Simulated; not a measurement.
# The potential across W(100)-(3x1)-O, bridge site

A slab of W(100)-(3x1)-O, bridge site between vacuum on both sides (PBE, 8 × 20 k-points in the plane). The curve is the electrostatic potential energy of an electron, averaged over planes parallel to the surface; zero is the Fermi level.

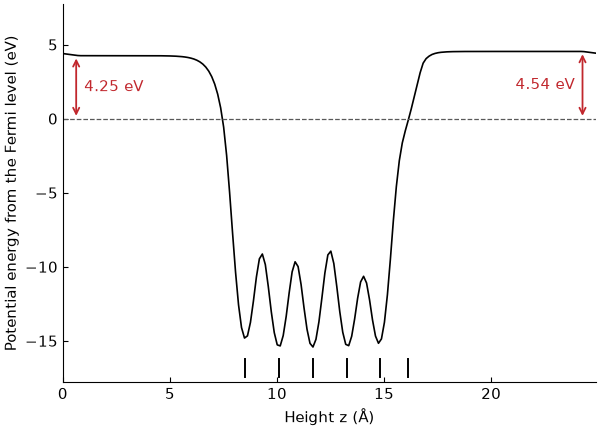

Away from the slab the potential is flat, and its height above the Fermi level is the work function: 4.54 eV on the upper face and 4.25 eV on the lower one. The difference of 0.29 eV is the step that the slab's dipole makes between its two sides. The ticks at the foot mark the six atomic layers, 7.6 Å from the first to the last. Near the atoms the curve depends on how their cores are smoothed; only its flat parts count here. With so few layers the work function can still change by about a tenth of an eV as the slab grows.

Values given without a source come from calculations.

Measured cost: 5.8 min on 4 threads of Arm Neoverse V2, shared host (SCF and DOS, PBE, W15O, 16 atoms, k-mesh 8×20×1, cutoff 420 eV).
